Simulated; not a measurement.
# Meshes and cutoff for the phonons of ZrGe (model cell, started as rocksalt type), part 2 of 3

Aim: how dense must the meshes and how high the cutoff be for the phonons of ZrGe (model cell, started as rocksalt type)?

DFT PBEsol, scalar-relativistic, plane waves, PAW.

So far, highest frequency on the path or at a solved wavevector (cm⁻¹): step 3 (phonons on a q mesh) 252. The relaxed cell has a = 5.412 Å (conventional setting).

The structure was built from a prototype and need not be the compound's stable phase.

**7. Another k mesh, k-mesh 6×6×6, q mesh 2×2×2**

The k mesh is changed to 6×6×6 on a small fixed q mesh, to find the coarsest that serves.

Contents of input.yaml:

```yaml
crystal:
  lattice:
    - [0.0, 2.7059586679, 2.7059586679]
    - [2.7059586679, 0.0, 2.7059586679]
    - [2.7059586679, 2.7059586679, 0.0]
  atoms:
    - { symbol: Zr, position: [0.0, 0.0, 0.0] }
    - { symbol: Ge, position: [0.5, 0.5, 0.5] }
kpoints:
  mp_grid: { grid: [6, 6, 6] }
hamiltonian:
  xc: pbesol
scf:
  occupations: { method: methfessel_paxton, width: 0.2 }
output:
  eigenvalues: true
phonons:
  method: dfpt
  qmesh: [2, 2, 2]
  temperatures: { t_max: 1000, t_step: 50 }
  qpath:
    path:
      - [[0.0, 0.0, 0.0], [0.5, 0.0, 0.5], [0.625, 0.25, 0.625]]
      - [[0.375, 0.375, 0.75], [0.0, 0.0, 0.0], [0.5, 0.5, 0.5], [0.5, 0.25, 0.75], [0.5, 0.0, 0.5]]
    npoints: 10
```

Started as:

```bash
$ dft run input.yaml --threads 8 --pin off --max-ram 14336MiB --backend cpu --events-out ev --progress --plain --runs-dir out
```

Numbers of over 12 decimals in the logs are rounded to 6 here.

The program printed:

```text
[...]
Crystal: 2 atoms, lattice volume = 39.627 Å³
Basis set: ecut = 420 eV, 749 PW (Γ), exchange–correlation on 54×54×54 points (8 copies of the dense FFT grid, shifted against one another)
Bands: 17, of which v1, the nominal top of the filled ones, is band 13 counted from 1 (12 counted from 0)
Symmetry: 48 space group operations
k-points: 16 of 216
[...]
SCF iter   1: F=—  HF=-8383.749095 eV  |F-HF|=—  |Δ(HF+E_count)|=         —  Δρ=3.09e-3  dr2=3.12e-3  ethr=1.77e-3  ⟨swp⟩=4.9  Hψ=1127  notcnv=0
[...]
SCF iter   8: F=-8383.747877 eV  HF=-8383.747877 eV  |F-HF|=0.00e0  |Δ(HF+E_count)|=  1.82e-12  S|Δr|=    0.00e0  Δρ=4.12e-8  dr2=2.90e-13  ethr=1.00e-12  ⟨swp⟩=5.0  Hψ=1173  notcnv=0
SCF 1 converged in 8 iterations: F = -8383.747877 eV  dr2 = 2.90e-13
[...]
SCF iter   3: F=-8383.747877 eV  HF=-8383.747877 eV  |F-HF|=1.09e-11  |Δ(HF+E_count)|=  1.82e-11  S|Δr|=    0.00e0  Δρ=1.53e-7  dr2=3.80e-12  ethr=1.00e-12  ⟨swp⟩=2.0  Hψ=688  notcnv=0
SCF 2 converged in 3 iterations: F = -8383.747877 eV  dr2 = 3.80e-12
[...]
SCF converged after 8 iterations
[...]
Free energy (F): -8383.747877 eV
[...]
Internal energy: -8383.745195 eV  (E = F + TS)
E sigma→0 (E₀):  -8383.747206 eV
Entropy (-TS):   -0.002682 eV (-1.341 meV/atom)
Fermi energy:    13.122780 eV
Step filling:    the computed levels leave a gap of 0.0000 eV = 0.0 smearing widths at the electron count; against every level under it full and every level over it empty, smearing changes F+E_penalty+E_count by -2.605 meV and its σ→0 estimate by -1.934 meV
[...]
--- Band table (eV; the first three rows and the last of 16) ---
  k-point 0: bands = [... 9 lower, 2.7980, 13.3384, 13.3384, 13.3384, 14.1869, 14.1869, 15.5921, 15.5921]
  k-point 1: bands = [... 9 lower, 3.2573, 11.9969, 12.5913, 12.5913, 13.9032, 13.9032, 15.3117, 17.6084]
  k-point 2: bands = [... 9 lower, 4.4633, 9.6364, 11.3793, 11.3793, 14.8889, 14.8889, 15.6039, 19.7063]
  k-point 15: bands = [... 9 lower, 4.9366, 10.4146, 10.8341, 11.3540, 14.7547, 16.1149, 16.2914, 16.3246]
[...]
ASR residual: 3.860e-5 → 0.000e0 eV/Å²; symmetrization residual: 3.276e-6 eV/Å²
  ASR residual per site (eV/Å²): 3.86e-5 2.02e-5
  Γ frequencies (cm⁻¹): 0.00 0.00 0.00 253.75 253.75 253.75
--- Phonons (arbitrary-q DFPT): 3 irreducible q on the 2×2×2 mesh ---
[...]
interpolated dispersion: 62 rows × 6 modes
[...]
```

Run time: 9.1 s. Hardware: 8 threads of AMD EPYC 7R43, shared host; peak memory 0.57 GiB; 52 s of CPU time.

The run finished; it serves as a test, and its numbers are not taken as the result.

**8. Another k mesh, k-mesh 8×8×8, q mesh 2×2×2**

The k mesh is changed to 8×8×8 on a small fixed q mesh, to find the coarsest that serves.

input.yaml: that of step 7 with these lines changed.

```diff
@@ -9,3 +9,3 @@
 kpoints:
-  mp_grid: { grid: [6, 6, 6] }
+  mp_grid: { grid: [8, 8, 8] }
 hamiltonian:
```

The program printed:

```text
[...]
Crystal: 2 atoms, lattice volume = 39.627 Å³
Basis set: ecut = 420 eV, 749 PW (Γ), exchange–correlation on 54×54×54 points (8 copies of the dense FFT grid, shifted against one another)
Bands: 17, of which v1, the nominal top of the filled ones, is band 13 counted from 1 (12 counted from 0)
Symmetry: 48 space group operations
k-points: 29 of 512
[...]
SCF iter   1: F=—  HF=-8383.753354 eV  |F-HF|=—  |Δ(HF+E_count)|=         —  Δρ=3.30e-3  dr2=3.53e-3  ethr=1.77e-3  ⟨swp⟩=4.9  Hψ=2047  notcnv=0
[...]
SCF iter   9: F=-8383.752253 eV  HF=-8383.752253 eV  |F-HF|=1.82e-12  |Δ(HF+E_count)|=  2.55e-11  S|Δr|=    0.00e0  Δρ=4.09e-8  dr2=5.26e-13  ethr=1.00e-12  ⟨swp⟩=5.1  Hψ=2088  notcnv=0
SCF 1 converged in 9 iterations: F = -8383.752253 eV  dr2 = 5.26e-13
[...]
SCF iter   3: F=-8383.752253 eV  HF=-8383.752253 eV  |F-HF|=3.64e-12  |Δ(HF+E_count)|=    0.00e0  S|Δr|=    0.00e0  Δρ=5.57e-8  dr2=5.03e-13  ethr=1.00e-12  ⟨swp⟩=2.0  Hψ=1248  notcnv=0
SCF 2 converged in 3 iterations: F = -8383.752253 eV  dr2 = 5.03e-13
[...]
SCF converged after 9 iterations
[...]
Free energy (F): -8383.752253 eV
[...]
Internal energy: -8383.754846 eV  (E = F + TS)
E sigma→0 (E₀):  -8383.752901 eV
Entropy (-TS):   0.002593 eV (1.297 meV/atom)
Fermi energy:    13.166043 eV
[...]
--- Band table (eV; the first three rows and the last of 29) ---
  k-point 0: bands = [... 9 lower, 2.7990, 13.3375, 13.3375, 13.3375, 14.1860, 14.1860, 15.5935, 15.5935]
  k-point 1: bands = [... 9 lower, 3.0607, 12.5263, 12.9626, 12.9626, 13.7729, 13.7729, 15.3711, 16.9428]
  k-point 2: bands = [... 9 lower, 3.7938, 10.8105, 11.9007, 11.9007, 14.3385, 14.3385, 15.3416, 19.0035]
  k-point 28: bands = [... 9 lower, 5.0684, 10.5570, 10.5570, 10.8780, 15.5883, 15.5883, 16.3242, 16.4124]
[...]
ASR residual: 4.912e-6 → 0.000e0 eV/Å²; symmetrization residual: 2.594e-6 eV/Å²
  ASR residual per site (eV/Å²): 4.91e-6 1.58e-6
  Γ frequencies (cm⁻¹): 0.00 0.00 0.00 251.03 251.03 251.03
--- Phonons (arbitrary-q DFPT): 3 irreducible q on the 2×2×2 mesh ---
[...]
interpolated dispersion: 62 rows × 6 modes
[...]
```

It took 15 s on 8 threads; peak memory 0.65 GiB; 92 s of CPU time.

The run finished; it serves as a test, and its numbers are not taken as the result.

**9. Another k mesh, k-mesh 12×12×12, q mesh 2×2×2**

The k mesh is changed to 12×12×12 on a small fixed q mesh, to find the coarsest that serves.

input.yaml: that of step 8 with these lines changed.

```diff
@@ -9,3 +9,3 @@
 kpoints:
-  mp_grid: { grid: [8, 8, 8] }
+  mp_grid: { grid: [12, 12, 12] }
 hamiltonian:
```

The program printed:

```text
[...]
Crystal: 2 atoms, lattice volume = 39.627 Å³
Basis set: ecut = 420 eV, 749 PW (Γ), exchange–correlation on 54×54×54 points (8 copies of the dense FFT grid, shifted against one another)
Bands: 17, of which v1, the nominal top of the filled ones, is band 13 counted from 1 (12 counted from 0)
Symmetry: 48 space group operations
k-points: 72 of 1728
[...]
k-point 71: bands = [... 9 lower, 5.0721, 10.5570, 10.5570, 10.8783, 15.5854, 15.5854, 16.3172, 16.4084]
[...]
ASR residual: 1.364e-5 → 0.000e0 eV/Å²; symmetrization residual: 2.596e-7 eV/Å²
  ASR residual per site (eV/Å²): 1.36e-5 1.53e-6
  Γ frequencies (cm⁻¹): 0.00 0.00 0.00 251.36 251.36 251.36
--- Phonons (arbitrary-q DFPT): 3 irreducible q on the 2×2×2 mesh ---
[...]
interpolated dispersion: 62 rows × 6 modes
[...]
[key lines of the parts left out:]
SCF converged after 9 iterations
Free energy (F): -8383.754885 eV
Fermi energy:    13.189047 eV
```

Run time: 37 s. Hardware: 8 threads; peak memory 1.1 GiB.

The highest optical mode at the zone centre (no LO-TO term) is 251.4 cm⁻¹, -0.8 cm⁻¹ against the base run.

**10. Another k mesh, q mesh 2×2×2**

The k mesh is changed to 16×16×16 on a small fixed q mesh, to find the coarsest that serves.

input.yaml: that of step 9 with these lines changed.

```diff
@@ -9,3 +9,3 @@
 kpoints:
-  mp_grid: { grid: [12, 12, 12] }
+  mp_grid: { grid: [16, 16, 16] }
 hamiltonian:
```

The program printed:

```text
[...]
Crystal: 2 atoms, lattice volume = 39.627 Å³
Basis set: ecut = 420 eV, 749 PW (Γ), exchange–correlation on 54×54×54 points (8 copies of the dense FFT grid, shifted against one another)
Bands: 17, of which v1, the nominal top of the filled ones, is band 13 counted from 1 (12 counted from 0)
Symmetry: 48 space group operations
k-points: 145 of 4096
[...]
k-point 144: bands = [... 9 lower, 5.0712, 10.5568, 10.5568, 10.8778, 15.5852, 15.5852, 16.3173, 16.4083]
[...]
ASR residual: 1.899e-5 → 0.000e0 eV/Å²; symmetrization residual: 2.265e-6 eV/Å²
  ASR residual per site (eV/Å²): 1.90e-5 2.62e-6
  Γ frequencies (cm⁻¹): 0.00 0.00 0.00 252.20 252.20 252.20
--- Phonons (arbitrary-q DFPT): 3 irreducible q on the 2×2×2 mesh ---
[...]
interpolated dispersion: 62 rows × 6 modes
[...]
[key lines of the parts left out:]
SCF converged after 9 iterations
Free energy (F): -8383.755984 eV
Fermi energy:    13.197394 eV
```

It took 69 s on 8 threads; peak memory 2.1 GiB.

The highest optical mode at the zone centre (no LO-TO term) is 252.2 cm⁻¹, +0.0 cm⁻¹ against the base run.

**11. Another k mesh, k-mesh 24×24×24, q mesh 2×2×2**

The k mesh is changed to 24×24×24 on a small fixed q mesh, to find the coarsest that serves.

input.yaml: that of step 10 with these lines changed.

```diff
@@ -9,3 +9,3 @@
 kpoints:
-  mp_grid: { grid: [16, 16, 16] }
+  mp_grid: { grid: [24, 24, 24] }
 hamiltonian:
```

The program printed:

```text
[...]
Crystal: 2 atoms, lattice volume = 39.627 Å³
Basis set: ecut = 420 eV, 749 PW (Γ), exchange–correlation on 54×54×54 points (8 copies of the dense FFT grid, shifted against one another)
Bands: 17, of which v1, the nominal top of the filled ones, is band 13 counted from 1 (12 counted from 0)
Symmetry: 48 space group operations
k-points: 413 of 13824
[...]
k-point 412: bands = [... 9 lower, 5.0716, 10.5569, 10.5569, 10.8780, 15.5852, 15.5852, 16.3170, 16.4081]
[...]
ASR residual: 1.132e-5 → 0.000e0 eV/Å²; symmetrization residual: 5.924e-7 eV/Å²
  ASR residual per site (eV/Å²): 1.13e-5 3.27e-6
  Γ frequencies (cm⁻¹): 0.00 0.00 0.00 252.09 252.09 252.09
--- Phonons (arbitrary-q DFPT): 3 irreducible q on the 2×2×2 mesh ---
[...]
interpolated dispersion: 62 rows × 6 modes
[...]
[key lines of the parts left out:]
SCF converged after 9 iterations
Free energy (F): -8383.756114 eV
Fermi energy:    13.190739 eV
```

Elapsed: 3.6 min, on 8 threads; peak memory 5.9 GiB.

The highest optical mode at the zone centre (no LO-TO term) is 252.1 cm⁻¹, -0.1 cm⁻¹ against the base run.

**12. Side by side**

Times are for 8 threads of AMD EPYC 7R43, shared host. The series side by side:

| no. | k-mesh | lowest mode on the q mesh (acoustic modes at Γ apart) (cm⁻¹) | highest frequency on the path or at a solved wavevector (cm⁻¹) | time | memory (GiB) |
| --- | --- | --- | --- | --- | --- |
| 1 | 12×12×12 | 96.97 | 251.4 | 37 s | 1.1 |
| 2 | 16×16×16 | 99.07 | 252.2 | 69 s | 2.1 |
| 3 | 24×24×24 | 98.61 | 252.1 | 3.6 min | 5.9 |

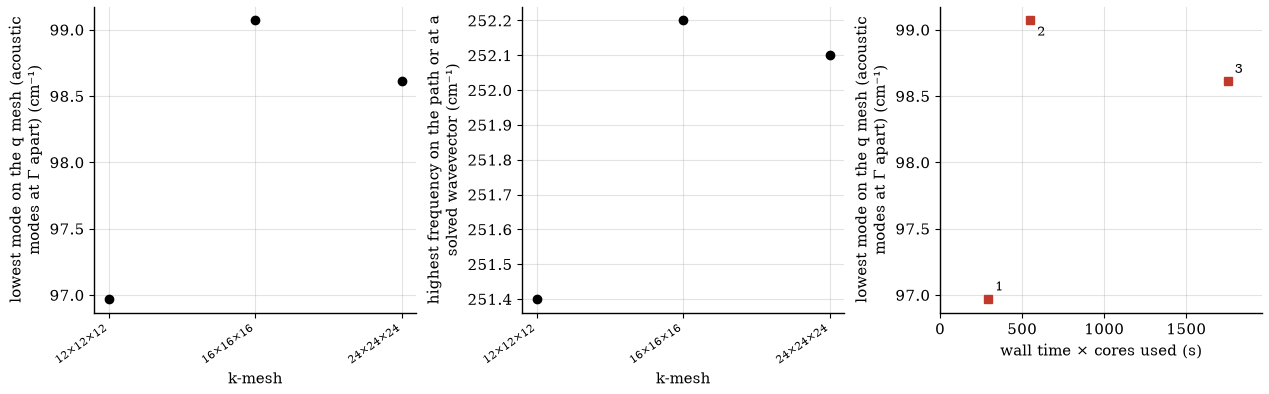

The series as plots; the last panel sets the first result against cost, with the runs numbered as in the table.

The phonon density of states has structure finer than the step of the table below, so its rows give means over 10 cm⁻¹, whole bins alone (the curve runs from 1 to 251 cm⁻¹). Peaks (cm⁻¹: height): 12×12×12 109.0: 0.0604, 201.0: 0.0573, 241.0: 0.114; 16×16×16 109.0: 0.0631, 201.0: 0.0568, 243.0: 0.120; 24×24×24 109.0: 0.0624, 201.0: 0.0566, 243.0: 0.119.

The runs together. The phonon density of states by wavenumber; means over each step; values in 1/cm⁻¹/cell:

| wavenumber (cm⁻¹) | 12×12×12 | 16×16×16 | 24×24×24 |
| --- | --- | --- | --- |
| 10 | 3.9e-5 | 3.9e-5 | 3.9e-5 |
| 20 | 2.1e-4 | 2.1e-4 | 2.1e-4 |
| 30 | 5.3e-4 | 5.4e-4 | 5.4e-4 |
| 40 | 0.00106 | 0.00108 | 0.00108 |
| 50 | 0.00176 | 0.00180 | 0.00180 |
| 60 | 0.00281 | 0.00284 | 0.00285 |
| 70 | 0.00430 | 0.00435 | 0.00437 |
| 80 | 0.00671 | 0.00671 | 0.00676 |
| 90 | 0.0115 | 0.0112 | 0.0113 |
| 100 | 0.0289 | 0.0268 | 0.0275 |
| 110 | 0.0471 | 0.0479 | 0.0477 |
| 120 | 0.0325 | 0.0327 | 0.0325 |
| 130 | 0.0283 | 0.0283 | 0.0282 |
| 140 | 0.0268 | 0.0267 | 0.0266 |
| 150 | 0.0267 | 0.0264 | 0.0264 |
| 160 | 0.0255 | 0.0259 | 0.0258 |
| 170 | 0.0196 | 0.0187 | 0.0188 |
| 180 | 0.0232 | 0.0247 | 0.0245 |
| 190 | 0.0119 | 0.0122 | 0.0121 |
| 200 | 0.0354 | 0.0338 | 0.0338 |
| 210 | 0.0357 | 0.0352 | 0.0352 |
| 220 | 0.0411 | 0.0399 | 0.0399 |
| 230 | 0.0530 | 0.0498 | 0.0498 |
| 240 | 0.0940 | 0.0919 | 0.0919 |

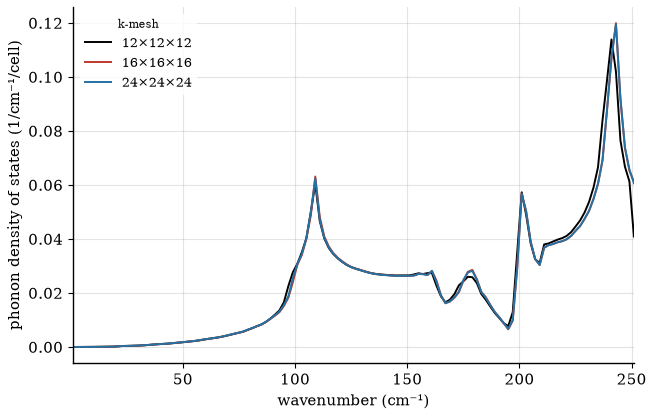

Phonon density of states against wavenumber.

The runs together, line C_V. C_V against temperature; values in J/mol-atom/K:

| temperature (K) | 12×12×12 | 16×16×16 = 24×24×24 |
| --- | --- | --- |
| 0 | 0 | 0 |
| 50 | 5.30 | 5.26 |
| 100 | 14.7 | 14.7 |
| 150 | 19.3 | 19.3 |
| 200 | 21.5 | 21.5 |
| 250 | 22.7 | 22.7 |
| 300 | 23.3 | 23.3 |
| 350 | 23.7 | 23.7 |
| 400 | 24.0 | 24.0 |
| 450 | 24.2 | 24.2 |
| 500 | 24.3 | 24.3 |
| 550 | 24.4 | 24.4 |
| 600 | 24.5 | 24.5 |
| 650 | 24.6 | 24.6 |
| 700 | 24.6 | 24.6 |
| 750 | 24.7 | 24.7 |
| 800 | 24.7 | 24.7 |
| 850 | 24.7 | 24.7 |
| 900 | 24.8 | 24.8 |
| 950 | 24.8 | 24.8 |
| 1000 | 24.8 | 24.8 |

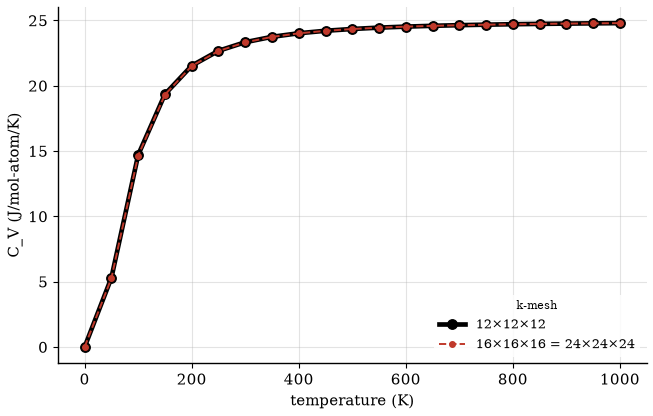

C_V, plotted against temperature.

**13. Another cutoff, cutoff 170 eV, q mesh 2×2×2**

The cutoff is set to 170 eV on a small fixed q mesh.

input.yaml: that of step 11 with these lines changed.

```diff
@@ -9,3 +9,3 @@
 kpoints:
-  mp_grid: { grid: [24, 24, 24] }
+  mp_grid: { grid: [16, 16, 16] }
 hamiltonian:
@@ -25 +25,3 @@
     npoints: 10
+basis:
+  ecutwfc: 170
```

The program printed:

```text
Warning: basis.ecutwfc = 170 eV is below the records' recommended 420 eV, and the density's cutoff is lower with it unless basis.ecutrho_ratio is high enough to keep the records' density cutoff: compare with a run at a higher cutoff
[...]
Crystal: 2 atoms, lattice volume = 39.627 Å³
Basis set: ecut = 170 eV, 181 PW (Γ), exchange–correlation on 36×36×36 points (8 copies of the dense FFT grid, shifted against one another)
Bands: 17, of which v1, the nominal top of the filled ones, is band 13 counted from 1 (12 counted from 0)
Symmetry: 48 space group operations
k-points: 145 of 4096
[...]
SCF iter   1: F=—  HF=-8363.000840 eV  |F-HF|=—  |Δ(HF+E_count)|=         —  Δρ=1.07e-1  dr2=1.92e0  ethr=1.77e-3  ⟨swp⟩=4.0  Hψ=10163  notcnv=0
[...]
SCF iter  10: F=-8356.487282 eV  HF=-8356.487282 eV  |F-HF|=1.82e-12  |Δ(HF+E_count)|=  1.64e-11  S|Δr|=    0.00e0  Δρ=5.52e-8  dr2=7.48e-13  ethr=1.00e-12  ⟨swp⟩=4.4  Hψ=8245  notcnv=0
the search or the solves at the SCF's close seem to have found levels that the self-consistency loop had missed (the run counts 1). By its estimate they hold under 1e-12 electrons; where the run keeps them, the occupations were computed again with them
SCF 1 converged in 10 iterations: F = -8356.487282 eV  dr2 = 7.48e-13
[...]
SCF iter   2: F=-8356.487282 eV  HF=-8356.487282 eV  |F-HF|=0.00e0  |Δ(HF+E_count)|=  2.18e-10  S|Δr|=    0.00e0  Δρ=3.99e-8  dr2=3.98e-13  ethr=1.00e-12  ⟨swp⟩=3.7  Hψ=7284  notcnv=0
SCF 2 converged in 2 iterations: F = -8356.487282 eV  dr2 = 3.98e-13
[...]
SCF converged after 10 iterations
[...]
Free energy (F): -8356.487282 eV
[...]
Internal energy: -8356.487728 eV  (E = F + TS)
E sigma→0 (E₀):  -8356.487393 eV
Entropy (-TS):   0.000446 eV (0.223 meV/atom)
Fermi energy:    13.155993 eV
[...]
--- Band table (eV; the first three rows and the last of 145) ---
  k-point 0: bands = [... 9 lower, 2.4775, 13.4038, 13.4038, 13.4038, 14.2735, 14.2735, 15.4033, 15.4033]
  k-point 1: bands = [... 9 lower, 2.5432, 13.1604, 13.3693, 13.3693, 13.9417, 13.9417, 15.3317, 15.9128]
  k-point 2: bands = [... 9 lower, 2.7324, 12.5433, 12.9506, 12.9506, 13.8282, 13.8282, 15.1630, 16.8197]
  k-point 144: bands = [... 9 lower, 4.6312, 10.5142, 10.5142, 10.7486, 15.5556, 15.5556, 16.1041, 16.2894]
[...]
ASR residual: 5.288e-5 → 0.000e0 eV/Å²; symmetrization residual: 1.352e-5 eV/Å²
  ASR residual per site (eV/Å²): 1.31e-5 5.29e-5
  Γ frequencies (cm⁻¹): 0.00 0.00 0.00 203.03 203.03 203.03
--- Phonons (arbitrary-q DFPT): 3 irreducible q on the 2×2×2 mesh ---
[...]
interpolated dispersion: 62 rows × 6 modes
[...]
zero-point energy: 0.043895 eV/cell   skipped modes (ω ≤ 0): 40, of them read as no rigid motion or as one in doubt: 37 (9.825e-2 modes/cell left out, lowest -40.01 cm⁻¹)   left out of the sums: 1.64e-2 of the cell's modes: C_V's classical limit lies that fraction below 3 k_B per atom; for a crystal, a wire or a layer, F and S can be off by more, and a phonons.interpolated_qmesh denser along its periods is the remedy for the sampling
```

It took 39 s on 8 threads; peak memory 1.4 GiB; 4.1 min of CPU time.

The run finished; it serves as a test, and its numbers are not taken as the result.

**14. Another cutoff, cutoff 230 eV, q mesh 2×2×2**

The cutoff is set to 230 eV on a small fixed q mesh.

input.yaml: that of step 13 with these lines changed.

```diff
@@ -26,2 +26,2 @@
 basis:
-  ecutwfc: 170
+  ecutwfc: 230
```

The program printed:

```text
[...]
Crystal: 2 atoms, lattice volume = 39.627 Å³
Basis set: ecut = 230 eV, 331 PW (Γ), exchange–correlation on 40×40×40 points (8 copies of the dense FFT grid, shifted against one another)
Bands: 17, of which v1, the nominal top of the filled ones, is band 13 counted from 1 (12 counted from 0)
Symmetry: 48 space group operations
k-points: 145 of 4096
[...]
SCF iter   1: F=—  HF=-8380.968925 eV  |F-HF|=—  |Δ(HF+E_count)|=         —  Δρ=1.71e-2  dr2=4.41e-2  ethr=1.77e-3  ⟨swp⟩=4.3  Hψ=10822  notcnv=0
[...]
SCF iter   9: F=-8380.572192 eV  HF=-8380.572192 eV  |F-HF|=3.64e-12  |Δ(HF+E_count)|=  4.37e-11  S|Δr|=    0.00e0  Δρ=1.79e-7  dr2=8.41e-12  ethr=1.00e-12  ⟨swp⟩=4.0  Hψ=9928  notcnv=0
SCF 1 converged in 9 iterations: F = -8380.572192 eV  dr2 = 8.41e-12
[...]
SCF iter   2: F=-8380.572192 eV  HF=-8380.572192 eV  |F-HF|=1.82e-12  |Δ(HF+E_count)|=  2.15e-10  S|Δr|=    0.00e0  Δρ=1.12e-7  dr2=3.29e-12  ethr=1.00e-12  ⟨swp⟩=1.4  Hψ=7614  notcnv=0
SCF 2 converged in 2 iterations: F = -8380.572192 eV  dr2 = 3.29e-12
[...]
SCF converged after 9 iterations
[...]
Free energy (F): -8380.572192 eV
[...]
Internal energy: -8380.572906 eV  (E = F + TS)
E sigma→0 (E₀):  -8380.572370 eV
Entropy (-TS):   0.000714 eV (0.357 meV/atom)
Fermi energy:    13.175917 eV
[...]
--- Band table (eV; the first three rows and the last of 145) ---
  k-point 0: bands = [... 9 lower, 2.7419, 13.2914, 13.2914, 13.2914, 14.1529, 14.1529, 15.5796, 15.5796]
  k-point 1: bands = [... 9 lower, 2.8085, 13.0847, 13.2702, 13.2702, 13.8615, 13.8615, 15.4920, 16.0350]
  k-point 2: bands = [... 9 lower, 3.0060, 12.4993, 12.9369, 12.9369, 13.7452, 13.7452, 15.3424, 16.9197]
  k-point 144: bands = [... 9 lower, 5.0117, 10.5441, 10.5441, 10.8610, 15.5812, 15.5812, 16.2975, 16.3934]
[...]
ASR residual: 4.464e-5 → 0.000e0 eV/Å²; symmetrization residual: 1.315e-5 eV/Å²
  ASR residual per site (eV/Å²): 4.46e-5 7.82e-6
  Γ frequencies (cm⁻¹): 0.00 0.00 0.00 241.97 241.97 241.97
--- Phonons (arbitrary-q DFPT): 3 irreducible q on the 2×2×2 mesh ---
[...]
interpolated dispersion: 62 rows × 6 modes
[...]
```

The job ended after 44 s (8 threads; peak memory 1.3 GiB).

The run finished; it serves as a test, and its numbers are not taken as the result.

(Part 2 of 3 ends here.)

[Logs are printed without paths, hosts, clocks, repeated set-up lines and the standing remarks that a program may print on its own settings, such as how far it seeks lower states.]

[Hosts, paths, dates, database ids (printed as entryN), source tags and the programs' standing remarks are cut or masked in the printed files.]
